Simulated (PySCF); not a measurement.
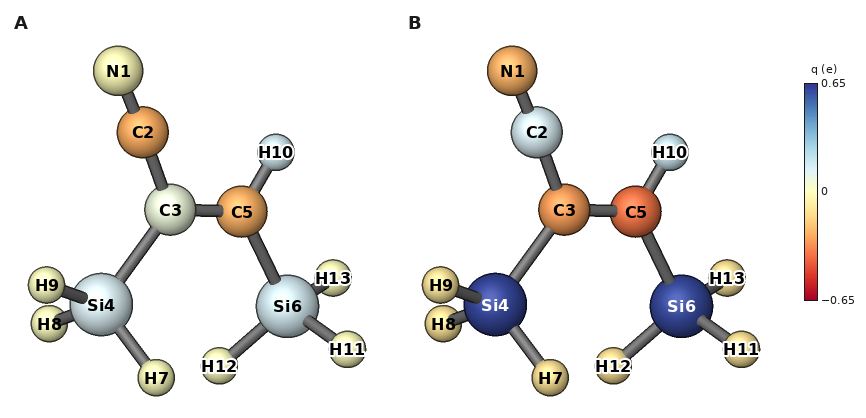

Atomic charges of one calculation by 2 schemes, on one colour scale. Computed geometry: PBE0-D3(BJ)/def2-SVP optimisation. No frequency run is at hand to confirm it as a minimum. Method: PBE0/def2-TZVP (PySCF 2.14.0).

The schemes are IAO, Mulliken. Which panel shows which?

Answer. A Mulliken, B IAO.

List the charges (e), one line for each set of equivalent atoms.

| atom | Mulliken | IAO |
| --- | --- | --- |
| N1 | −0.01 | −0.24 |
| C2 | −0.25 | 0.14 |
| C3 | 0.07 | −0.28 |
| Si4 | 0.13 | 0.61 |
| C5 | −0.24 | −0.37 |
| Si6 | 0.15 | 0.60 |
| H7 | 0.00 | −0.11 |
| H8 | 0.00 | −0.10 |
| H9 | 0.01 | −0.09 |
| H10 | 0.15 | 0.17 |
| H11 | 0.00 | −0.11 |
| H12 | 0.00 | −0.11 |
| H13 | −0.01 | −0.10 |

Timing: the PBE0/def2-TZVP NMR shielding run behind this (13 atoms in its input) took 48 s of wall time on one thread of Arm Neoverse N1, with a peak memory of 0.97 GiB. The host was shared with other jobs, which can slow a run.
